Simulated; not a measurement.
# Bands of 1T-CdI₂ monolayer along high-symmetry lines

1T-CdI₂ monolayer, with a = 4.154 Å in the plane. The plot shows bands taken from an LDA calculation by the program (a plane-wave cutoff of 420 eV and 12 × 12 × 1 k-points). Zero is the top of the valence band.

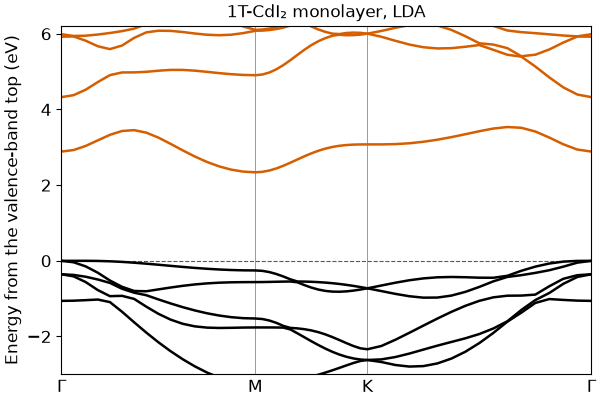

On the lines shown, the highest filled state is between Γ and M (about 12 % of the way from Γ), the lowest empty one at M. The gap between them is 2.34 eV and indirect; the smallest vertical gap is 2.59 eV, at M. LDA as a rule gives too small a gap, so the measured one is probably larger. Spin–orbit coupling is left out.

Measured cost: 14 s on 4 threads of Arm Neoverse V1, shared host (SCF, bands and DOS, LDA, CdI2, 3 atoms, k-mesh 12×12×1, cutoff 420 eV).
